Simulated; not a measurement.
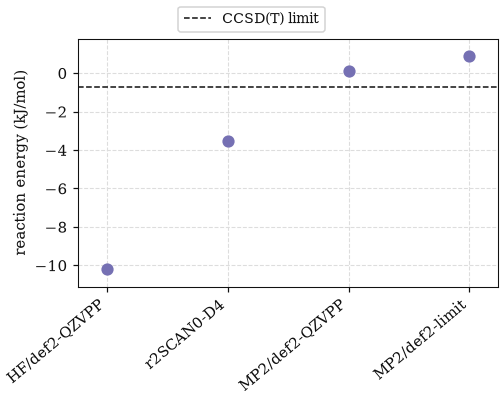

Electronic reaction energy of C₂H₆Ge (C[CH2][GeH]) [singlet] + CH₄ (C) → CH₄Ge ([CH3][GeH]) [singlet] + C₂H₆ (CC) (SMILES in brackets) at several levels (functionals in def2-TZVPP unless a basis is named), isolated molecules at PBE0-D4 triple-zeta geometries, minima by their frequencies, no zero-point or thermal terms. The line is frozen-core CCSD(T) at the basis limit (MP2 extrapolated from triple and quadruple zeta, plus CCSD(T) less MP2 in a smaller set). The distance of MP2/def2-QZVPP to the limit includes basis error.

Q: What do zero-point energy and temperature add?

A: Zero-point change 2.3 kJ/mol; at 298.15 K and 1 bar the CCSD(T) limit plus thermal terms gives an enthalpy of reaction of 0.1 and a free energy of −2.4 kJ/mol (harmonic PBE0-D4 modes, ideal gas).

Q: Give the values.

A:
| level | kJ/mol | less CCSD(T) limit |
| --- | --- | --- |
| HF/def2-QZVPP | −10.2 | −9.5 |
| r2SCAN0-D4 | −3.5 | −2.8 |
| MP2/def2-QZVPP | 0.1 | 0.8 |
| MP2/def2-limit | 0.9 | 1.6 |
| CCSD(T) limit | −0.7 | 0.0 |

Note: no scalar relativity up to krypton; outer-core shells are correlated without core-valence functions, which makes the correlated values less sure.
